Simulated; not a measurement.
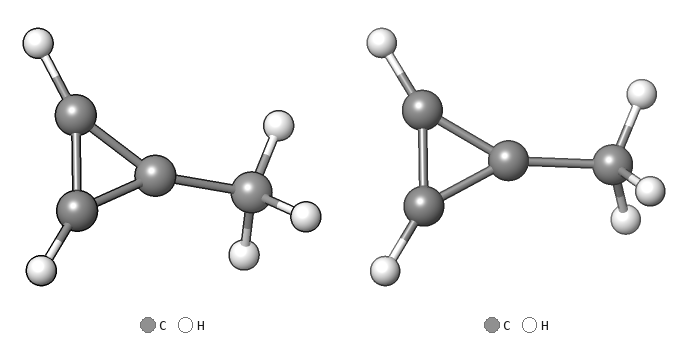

Two views of one molecule.

State: charge +1, singlet. The computed structure is the end point of a PBE0-D4/def2-TZVP optimisation. No frequency run is at hand to confirm it as a minimum.

Which formula does it have?

C₄H₅⁺, 9 atoms: 4 carbon and 5 hydrogen.

How many atoms are distinct by symmetry?

8: 1 C, 1 C, 1 C, 1 C, 1 H, 2 H, 1 H, 1 H.

Which point group does it belong to?

Cs.

How many bonds of each kind are drawn?

5 C–H, 4 C–C. Sticks follow a distance rule.

Time and hardware: the PBE0-D4/def2-TZVP run behind this (9 atoms in its input) took 16 s of wall time on 2 threads of Arm Neoverse V1. The host was shared, so the time is rough. The program was a development build.
